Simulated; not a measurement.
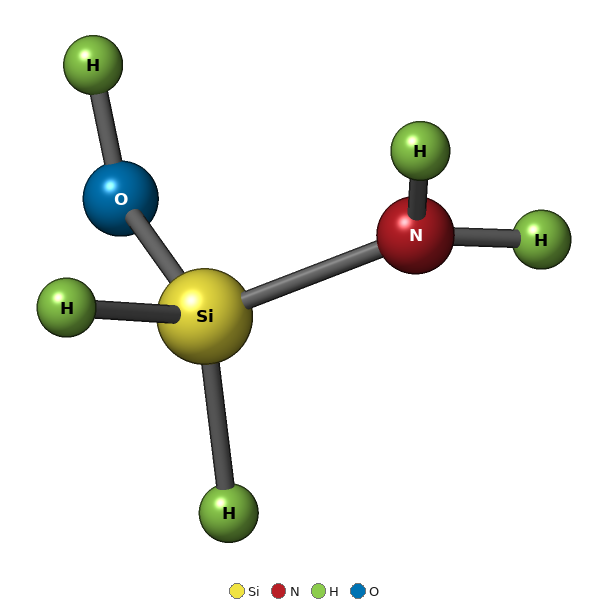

Harmonic vibrations computed with RKS PBE0-D4/def2-TZVP at a stationary point of the same level.

Is this a minimum or a saddle point?

A minimum: no imaginary frequency, and the lowest mode lies at 120 cm⁻¹.

List the wavenumbers.

18 modes: 120, 266, 296, 355, 553, 747, 821, 872, 892, 922, 946, 956, 1580, 2213, 2257, 3627, 3725, 3920 cm⁻¹.

Run time: the PBE0-D4/def2-TZVP vibrational analysis behind this (8 atoms in its input) took 44 s on 2 threads (processor not recorded). The program was a development build.
